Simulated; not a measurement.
## Molecular dynamics of SiH$_{2}$F$_{2}$ (part 1 of 3)

SiH$_{2}$F$_{2}$, computed with RKS B3LYP-D4/def2-SVP.

It belongs to a series of runs on one base structure; here: dynamics from the highest image of the converged band. Figures and captions count atoms from 1; the log counts them from 0 in places.

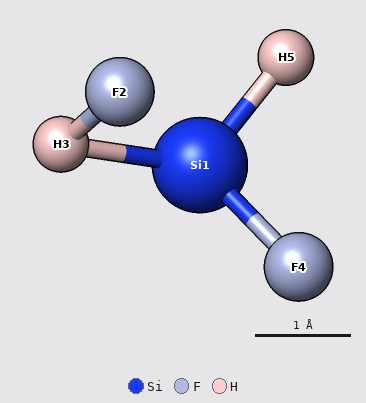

Fig. 1: The structure as given in the input (ball-and-stick view, seen at an oblique angle; atoms are numbered from 1 in the order of the input). Bond lengths as drawn: F–H 1.16 Å, F–Si 1.63 Å and H–Si 1.51 to 1.67 Å.

### Results in brief

```csv
quantity,value
outcome,finished
mean temperature over the second half,863 K
trajectory,"200 steps, 100 fs"
ensemble,nve
temperature in the input,300.0 K
time step,0.5 fs
potential energy (last step),−13337.2462 eV
mean-field energy (last step),−13337.1722 eV
largest force (length of the vector) (last step),0.411 eV/Å
hardware,"1 thread of Arm Neoverse V2, 24 GiB of memory available, shared host"
wall time,2.9 min
peak memory,0.096 GiB
```

So short a trajectory is not equilibrated.

### Input
```yaml
crystal:
  periodic: [false, false, false]
  atoms:
    - { symbol: Si, position_ang: [0.19874, -0.053716, -0.393829] }
    - { symbol: F, position_ang: [0.920798, 0.020237, 1.423702] }
    - { symbol: H, position_ang: [1.611862, 0.049641, 0.491557] }
    - { symbol: F, position_ang: [-0.75457, 1.267166, -0.432951] }
    - { symbol: H, position_ang: [-0.79493, -1.177326, -0.252079] }
basis:
  gaussian: { orbitals: def2-SVP }
hamiltonian:
  xc: b3lyp
  dispersion: d4
md:
  timestep: 0.5
  n_steps: 200
  ensemble: nve
  temperature: 300.0
  initial_velocities: maxwell_boltzmann
  seed: 10781
```

Run as:
```bash
dft run input.yaml --threads 1 --pin off --max-ram 2048MiB --backend cpu --events-out ev --progress --plain --runs-dir out
```

### The program's output
```
Engine: dft, aarch64-unknown-linux-gnu
Functional definition: B3LYP
  parameter a0 = 0.2
  parameter ax = 0.72
  parameter ac = 0.81
  exchange = (1 - a0 - ax)*slater_x + ax*b88_x + a0*exact_x
  correlation = (1 - ac)*vwn_rpa_c + ac*lyp_c
561 factors; integrals over basis functions are off by at most 4.4e-4 eV
mean field evaluation 1: about -13334.4183 eV, gradient 4.0e1 eV
mean field evaluation 2: about -13327.5555 eV, gradient 7.7e1 eV
mean field evaluation 4: about -13336.9048 eV, gradient 4.1e0 eV
mean field evaluation 8: about -13336.9387 eV, gradient 1.7e-2 eV
mean field -13336.93866917 eV, -490.1234559903 hartree, gradient 2.3e-5 eV, S^2 0.000000; 0 other end points of the search recorded, 0 dependent functions left out
the calculation of the forces begins
reference -13336.93885127 eV, -490.1234626824 hartree; 17, 17 occupied and 39, 39 virtual orbitals, 561 factors
md step     0: t =     0.00 fs  T =   300.0 K  F+E_penalty+E_count = -13337.03312981 eV  E_kin = 0.116334 eV  conserved = -13336.91679581 eV  (23 SCF iters)
these checks for a lower state are left out or cut short: starts, cluster_reference, orbital_swaps, neighbouring_geometries, increment
561 factors; integrals over basis functions are off by at most 4.4e-4 eV
mean field evaluation 16: about -13336.9330 eV, gradient 1.5e-3 eV
mean field -13336.93821212 eV, -490.1234391939 hartree, gradient 5.3e-5 eV, S^2 0.000000; 0 other end points of the search recorded, 0 dependent functions left out
the calculation of the forces begins
reference -13336.93839435 eV, -490.1234458909 hartree; 17, 17 occupied and 39, 39 virtual orbitals, 561 factors
md step     1: t =     0.50 fs  T =   298.8 K  F+E_penalty+E_count = -13337.03267874 eV  E_kin = 0.115883 eV  conserved = -13336.91679588 eV  (25 SCF iters)
[... from here on the SCF iterations and repeated set-up lines of each step are left out, up to the last step ...]
md step     2: t =     1.00 fs  T =   295.3 K  F+E_penalty+E_count = -13337.03130103 eV  E_kin = 0.114508 eV  conserved = -13336.91679266 eV  (25 SCF iters)
md step     3: t =     1.50 fs  T =   289.5 K  F+E_penalty+E_count = -13337.02906152 eV  E_kin = 0.112275 eV  conserved = -13336.91678628 eV  (25 SCF iters)
md step     4: t =     2.00 fs  T =   281.9 K  F+E_penalty+E_count = -13337.02607873 eV  E_kin = 0.109302 eV  conserved = -13336.91677657 eV  (25 SCF iters)
md step     5: t =     2.50 fs  T =   272.7 K  F+E_penalty+E_count = -13337.02252004 eV  E_kin = 0.105756 eV  conserved = -13336.91676449 eV  (25 SCF iters)
md step     6: t =     3.00 fs  T =   262.6 K  F+E_penalty+E_count = -13337.01859128 eV  E_kin = 0.101841 eV  conserved = -13336.91675068 eV  (25 SCF iters)
md step     7: t =     3.50 fs  T =   252.2 K  F+E_penalty+E_count = -13337.01452644 eV  E_kin = 0.097790 eV  conserved = -13336.91673595 eV  (25 SCF iters)
md step     8: t =     4.00 fs  T =   242.0 K  F+E_penalty+E_count = -13337.01057569 eV  E_kin = 0.093855 eV  conserved = -13336.91672099 eV  (25 SCF iters)
md step     9: t =     4.50 fs  T =   232.8 K  F+E_penalty+E_count = -13337.00699364 eV  E_kin = 0.090287 eV  conserved = -13336.91670647 eV  (25 SCF iters)
md step    10: t =     5.00 fs  T =   225.2 K  F+E_penalty+E_count = -13337.00402842 eV  E_kin = 0.087335 eV  conserved = -13336.91669297 eV  (25 SCF iters)
md step    11: t =     5.50 fs  T =   219.8 K  F+E_penalty+E_count = -13337.00191250 eV  E_kin = 0.085232 eV  conserved = -13336.91668090 eV  (25 SCF iters)
md step    12: t =     6.00 fs  T =   217.1 K  F+E_penalty+E_count = -13337.00085558 eV  E_kin = 0.084185 eV  conserved = -13336.91667042 eV  (25 SCF iters)
md step    13: t =     6.50 fs  T =   217.6 K  F+E_penalty+E_count = -13337.00104041 eV  E_kin = 0.084378 eV  conserved = -13336.91666194 eV  (25 SCF iters)
md step    14: t =     7.00 fs  T =   221.7 K  F+E_penalty+E_count = -13337.00261927 eV  E_kin = 0.085964 eV  conserved = -13336.91665542 eV  (25 SCF iters)
md step    15: t =     7.50 fs  T =   229.7 K  F+E_penalty+E_count = -13337.00571339 eV  E_kin = 0.089063 eV  conserved = -13336.91665087 eV  (25 SCF iters)
md step    16: t =     8.00 fs  T =   241.8 K  F+E_penalty+E_count = -13337.01041239 eV  E_kin = 0.093764 eV  conserved = -13336.91664830 eV  (25 SCF iters)
md step    17: t =     8.50 fs  T =   258.2 K  F+E_penalty+E_count = -13337.01677425 eV  E_kin = 0.100127 eV  conserved = -13336.91664767 eV  (25 SCF iters)
md step    18: t =     9.00 fs  T =   279.0 K  F+E_penalty+E_count = -13337.02482547 eV  E_kin = 0.108176 eV  conserved = -13336.91664911 eV  (23 SCF iters)
md step    19: t =     9.50 fs  T =   304.1 K  F+E_penalty+E_count = -13337.03456066 eV  E_kin = 0.117908 eV  conserved = -13336.91665254 eV  (25 SCF iters)
md step    20: t =    10.00 fs  T =   333.4 K  F+E_penalty+E_count = -13337.04594309 eV  E_kin = 0.129285 eV  conserved = -13336.91665775 eV  (24 SCF iters)
md step    21: t =    10.50 fs  T =   366.8 K  F+E_penalty+E_count = -13337.05890622 eV  E_kin = 0.142242 eV  conserved = -13336.91666467 eV  (25 SCF iters)
md step    22: t =    11.00 fs  T =   404.1 K  F+E_penalty+E_count = -13337.07335602 eV  E_kin = 0.156683 eV  conserved = -13336.91667303 eV  (25 SCF iters)
md step    23: t =    11.50 fs  T =   444.8 K  F+E_penalty+E_count = -13337.08917462 eV  E_kin = 0.172492 eV  conserved = -13336.91668250 eV  (25 SCF iters)
md step    24: t =    12.00 fs  T =   488.8 K  F+E_penalty+E_count = -13337.10622399 eV  E_kin = 0.189530 eV  conserved = -13336.91669355 eV  (24 SCF iters, 3 dispersion substeps)
md step    25: t =    12.50 fs  T =   535.5 K  F+E_penalty+E_count = -13337.12434564 eV  E_kin = 0.207640 eV  conserved = -13336.91670520 eV  (23 SCF iters, 3 dispersion substeps)
md step    26: t =    13.00 fs  T =   584.5 K  F+E_penalty+E_count = -13337.14335997 eV  E_kin = 0.226643 eV  conserved = -13336.91671733 eV  (24 SCF iters, 3 dispersion substeps)
md step    27: t =    13.50 fs  T =   635.2 K  F+E_penalty+E_count = -13337.16306673 eV  E_kin = 0.246337 eV  conserved = -13336.91672979 eV  (24 SCF iters, 3 dispersion substeps)
md step    28: t =    14.00 fs  T =   687.3 K  F+E_penalty+E_count = -13337.18325193 eV  E_kin = 0.266509 eV  conserved = -13336.91674286 eV  (24 SCF iters, 3 dispersion substeps)
md step    29: t =    14.50 fs  T =   740.0 K  F+E_penalty+E_count = -13337.20369565 eV  E_kin = 0.286939 eV  conserved = -13336.91675640 eV  (24 SCF iters, 3 dispersion substeps)
md step    30: t =    15.00 fs  T =   792.7 K  F+E_penalty+E_count = -13337.22417825 eV  E_kin = 0.307408 eV  conserved = -13336.91677032 eV  (24 SCF iters, 3 dispersion substeps)
md step    31: t =    15.50 fs  T =   845.1 K  F+E_penalty+E_count = -13337.24448391 eV  E_kin = 0.327700 eV  conserved = -13336.91678388 eV  (24 SCF iters, 3 dispersion substeps)
md step    32: t =    16.00 fs  T =   896.4 K  F+E_penalty+E_count = -13337.26440842 eV  E_kin = 0.347612 eV  conserved = -13336.91679637 eV  (24 SCF iters, 3 dispersion substeps)
md step    33: t =    16.50 fs  T =   946.3 K  F+E_penalty+E_count = -13337.28376969 eV  E_kin = 0.366963 eV  conserved = -13336.91680675 eV  (24 SCF iters, 3 dispersion substeps)
md step    34: t =    17.00 fs  T =   994.4 K  F+E_penalty+E_count = -13337.30241934 eV  E_kin = 0.385604 eV  conserved = -13336.91681485 eV  (24 SCF iters, 3 dispersion substeps)
md step    35: t =    17.50 fs  T =  1040.3 K  F+E_penalty+E_count = -13337.32024674 eV  E_kin = 0.403426 eV  conserved = -13336.91682100 eV  (24 SCF iters, 3 dispersion substeps)
md step    36: t =    18.00 fs  T =  1084.0 K  F+E_penalty+E_count = -13337.33717417 eV  E_kin = 0.420349 eV  conserved = -13336.91682548 eV  (24 SCF iters, 3 dispersion substeps)
md step    37: t =    18.50 fs  T =  1125.2 K  F+E_penalty+E_count = -13337.35314507 eV  E_kin = 0.436316 eV  conserved = -13336.91682930 eV  (24 SCF iters, 3 dispersion substeps)
md step    38: t =    19.00 fs  T =  1163.7 K  F+E_penalty+E_count = -13337.36810746 eV  E_kin = 0.451274 eV  conserved = -13336.91683350 eV  (23 SCF iters, 3 dispersion substeps)
md step    39: t =    19.50 fs  T =  1199.6 K  F+E_penalty+E_count = -13337.38200029 eV  E_kin = 0.465162 eV  conserved = -13336.91683801 eV  (24 SCF iters, 3 dispersion substeps)
md step    40: t =    20.00 fs  T =  1232.4 K  F+E_penalty+E_count = -13337.39475061 eV  E_kin = 0.477908 eV  conserved = -13336.91684232 eV  (24 SCF iters, 3 dispersion substeps)
md step    41: t =    20.50 fs  T =  1262.1 K  F+E_penalty+E_count = -13337.40628118 eV  E_kin = 0.489436 eV  conserved = -13336.91684547 eV  (24 SCF iters, 3 dispersion substeps)
md step    42: t =    21.00 fs  T =  1288.6 K  F+E_penalty+E_count = -13337.41652653 eV  E_kin = 0.499680 eV  conserved = -13336.91684648 eV  (24 SCF iters, 3 dispersion substeps)
md step    43: t =    21.50 fs  T =  1311.6 K  F+E_penalty+E_count = -13337.42545016 eV  E_kin = 0.508605 eV  conserved = -13336.91684493 eV  (24 SCF iters, 3 dispersion substeps)
md step    44: t =    22.00 fs  T =  1331.2 K  F+E_penalty+E_count = -13337.43305415 eV  E_kin = 0.516213 eV  conserved = -13336.91684123 eV  (24 SCF iters, 3 dispersion substeps)
md step    45: t =    22.50 fs  T =  1347.5 K  F+E_penalty+E_count = -13337.43937615 eV  E_kin = 0.522540 eV  conserved = -13336.91683657 eV  (24 SCF iters, 3 dispersion substeps)
md step    46: t =    23.00 fs  T =  1360.7 K  F+E_penalty+E_count = -13337.44447508 eV  E_kin = 0.527643 eV  conserved = -13336.91683222 eV  (24 SCF iters, 3 dispersion substeps)
md step    47: t =    23.50 fs  T =  1370.8 K  F+E_penalty+E_count = -13337.44841364 eV  E_kin = 0.531585 eV  conserved = -13336.91682905 eV  (24 SCF iters, 3 dispersion substeps)
md step    48: t =    24.00 fs  T =  1378.2 K  F+E_penalty+E_count = -13337.45124712 eV  E_kin = 0.534420 eV  conserved = -13336.91682693 eV  (24 SCF iters, 3 dispersion substeps)
md step    49: t =    24.50 fs  T =  1382.7 K  F+E_penalty+E_count = -13337.45302500 eV  E_kin = 0.536200 eV  conserved = -13336.91682492 eV  (24 SCF iters, 3 dispersion substeps)
md step    50: t =    25.00 fs  T =  1384.8 K  F+E_penalty+E_count = -13337.45380325 eV  E_kin = 0.536981 eV  conserved = -13336.91682182 eV  (24 SCF iters, 3 dispersion substeps)
md step    51: t =    25.50 fs  T =  1384.4 K  F+E_penalty+E_count = -13337.45365877 eV  E_kin = 0.536842 eV  conserved = -13336.91681701 eV  (24 SCF iters, 3 dispersion substeps)
md step    52: t =    26.00 fs  T =  1381.9 K  F+E_penalty+E_count = -13337.45269531 eV  E_kin = 0.535885 eV  conserved = -13336.91681074 eV  (24 SCF iters, 3 dispersion substeps)
md step    53: t =    26.50 fs  T =  1377.7 K  F+E_penalty+E_count = -13337.45103547 eV  E_kin = 0.534231 eV  conserved = -13336.91680398 eV  (24 SCF iters, 3 dispersion substeps)
md step    54: t =    27.00 fs  T =  1371.9 K  F+E_penalty+E_count = -13337.44880094 eV  E_kin = 0.532003 eV  conserved = -13336.91679816 eV  (24 SCF iters, 3 dispersion substeps)
md step    55: t =    27.50 fs  T =  1364.9 K  F+E_penalty+E_count = -13337.44608854 eV  E_kin = 0.529294 eV  conserved = -13336.91679410 eV  (24 SCF iters, 3 dispersion substeps)
md step    56: t =    28.00 fs  T =  1356.9 K  F+E_penalty+E_count = -13337.44295439 eV  E_kin = 0.526162 eV  conserved = -13336.91679204 eV  (24 SCF iters, 3 dispersion substeps)
md step    57: t =    28.50 fs  T =  1347.7 K  F+E_penalty+E_count = -13337.43941210 eV  E_kin = 0.522621 eV  conserved = -13336.91679103 eV  (24 SCF iters, 3 dispersion substeps)
md step    58: t =    29.00 fs  T =  1337.5 K  F+E_penalty+E_count = -13337.43544796 eV  E_kin = 0.518658 eV  conserved = -13336.91678974 eV  (24 SCF iters, 3 dispersion substeps)
md step    59: t =    29.50 fs  T =  1326.2 K  F+E_penalty+E_count = -13337.43104526 eV  E_kin = 0.514258 eV  conserved = -13336.91678685 eV  (24 SCF iters, 3 dispersion substeps)
md step    60: t =    30.00 fs  T =  1313.7 K  F+E_penalty+E_count = -13337.42620811 eV  E_kin = 0.509426 eV  conserved = -13336.91678186 eV  (24 SCF iters, 3 dispersion substeps)
md step    61: t =    30.50 fs  T =  1300.2 K  F+E_penalty+E_count = -13337.42097300 eV  E_kin = 0.504198 eV  conserved = -13336.91677538 eV  (24 SCF iters, 3 dispersion substeps)
md step    62: t =    31.00 fs  T =  1285.9 K  F+E_penalty+E_count = -13337.41540384 eV  E_kin = 0.498635 eV  conserved = -13336.91676878 eV  (24 SCF iters, 3 dispersion substeps)
md step    63: t =    31.50 fs  T =  1270.9 K  F+E_penalty+E_count = -13337.40957393 eV  E_kin = 0.492810 eV  conserved = -13336.91676351 eV  (24 SCF iters, 3 dispersion substeps)
md step    64: t =    32.00 fs  T =  1255.3 K  F+E_penalty+E_count = -13337.40354623 eV  E_kin = 0.486786 eV  conserved = -13336.91676029 eV  (25 SCF iters, 3 dispersion substeps)
md step    65: t =    32.50 fs  T =  1239.4 K  F+E_penalty+E_count = -13337.39736351 eV  E_kin = 0.480605 eV  conserved = -13336.91675857 eV  (25 SCF iters, 3 dispersion substeps)
md step    66: t =    33.00 fs  T =  1223.1 K  F+E_penalty+E_count = -13337.39105455 eV  E_kin = 0.474297 eV  conserved = -13336.91675712 eV  (25 SCF iters, 3 dispersion substeps)
md step    67: t =    33.50 fs  T =  1206.6 K  F+E_penalty+E_count = -13337.38465109 eV  E_kin = 0.467896 eV  conserved = -13336.91675462 eV  (25 SCF iters, 3 dispersion substeps)
md step    68: t =    34.00 fs  T =  1190.0 K  F+E_penalty+E_count = -13337.37820497 eV  E_kin = 0.461454 eV  conserved = -13336.91675048 eV  (25 SCF iters, 3 dispersion substeps)
md step    69: t =    34.50 fs  T =  1173.5 K  F+E_penalty+E_count = -13337.37179370 eV  E_kin = 0.455049 eV  conserved = -13336.91674517 eV  (25 SCF iters, 3 dispersion substeps)
md step    70: t =    35.00 fs  T =  1157.3 K  F+E_penalty+E_count = -13337.36550994 eV  E_kin = 0.448770 eV  conserved = -13336.91673997 eV  (25 SCF iters, 3 dispersion substeps)
md step    71: t =    35.50 fs  T =  1141.6 K  F+E_penalty+E_count = -13337.35943930 eV  E_kin = 0.442703 eV  conserved = -13336.91673630 eV  (25 SCF iters, 3 dispersion substeps)
md step    72: t =    36.00 fs  T =  1126.7 K  F+E_penalty+E_count = -13337.35363717 eV  E_kin = 0.436902 eV  conserved = -13336.91673519 eV  (25 SCF iters, 3 dispersion substeps)
md step    73: t =    36.50 fs  T =  1112.4 K  F+E_penalty+E_count = -13337.34811497 eV  E_kin = 0.431379 eV  conserved = -13336.91673601 eV  (25 SCF iters, 3 dispersion substeps)
md step    74: t =    37.00 fs  T =  1098.8 K  F+E_penalty+E_count = -13337.34284490 eV  E_kin = 0.426107 eV  conserved = -13336.91673778 eV  (25 SCF iters, 3 dispersion substeps)
md step    75: t =    37.50 fs  T =  1085.8 K  F+E_penalty+E_count = -13337.33777820 eV  E_kin = 0.421039 eV  conserved = -13336.91673909 eV  (25 SCF iters, 3 dispersion substeps)
md step    76: t =    38.00 fs  T =  1073.1 K  F+E_penalty+E_count = -13337.33287024 eV  E_kin = 0.416131 eV  conserved = -13336.91673880 eV  (25 SCF iters, 3 dispersion substeps)
md step    77: t =    38.50 fs  T =  1060.8 K  F+E_penalty+E_count = -13337.32809995 eV  E_kin = 0.411363 eV  conserved = -13336.91673689 eV  (25 SCF iters, 3 dispersion substeps)
md step    78: t =    39.00 fs  T =  1048.9 K  F+E_penalty+E_count = -13337.32347348 eV  E_kin = 0.406739 eV  conserved = -13336.91673444 eV  (25 SCF iters, 3 dispersion substeps)
md step    79: t =    39.50 fs  T =  1037.4 K  F+E_penalty+E_count = -13337.31901097 eV  E_kin = 0.402278 eV  conserved = -13336.91673291 eV  (25 SCF iters, 3 dispersion substeps)
md step    80: t =    40.00 fs  T =  1026.3 K  F+E_penalty+E_count = -13337.31472471 eV  E_kin = 0.397991 eV  conserved = -13336.91673351 eV  (25 SCF iters, 3 dispersion substeps)
md step    81: t =    40.50 fs  T =  1015.7 K  F+E_penalty+E_count = -13337.31060171 eV  E_kin = 0.393865 eV  conserved = -13336.91673635 eV  (25 SCF iters, 3 dispersion substeps)
md step    82: t =    41.00 fs  T =  1005.4 K  F+E_penalty+E_count = -13337.30660191 eV  E_kin = 0.389862 eV  conserved = -13336.91674032 eV  (25 SCF iters, 3 dispersion substeps)
md step    83: t =    41.50 fs  T =   995.2 K  F+E_penalty+E_count = -13337.30267366 eV  E_kin = 0.385930 eV  conserved = -13336.91674381 eV  (25 SCF iters, 3 dispersion substeps)
md step    84: t =    42.00 fs  T =   985.2 K  F+E_penalty+E_count = -13337.29877724 eV  E_kin = 0.382032 eV  conserved = -13336.91674534 eV  (25 SCF iters, 3 dispersion substeps)
md step    85: t =    42.50 fs  T =   975.2 K  F+E_penalty+E_count = -13337.29490378 eV  E_kin = 0.378159 eV  conserved = -13336.91674460 eV  (25 SCF iters, 3 dispersion substeps)
md step    86: t =    43.00 fs  T =   965.3 K  F+E_penalty+E_count = -13337.29107837 eV  E_kin = 0.374336 eV  conserved = -13336.91674252 eV  (25 SCF iters, 3 dispersion substeps)
```
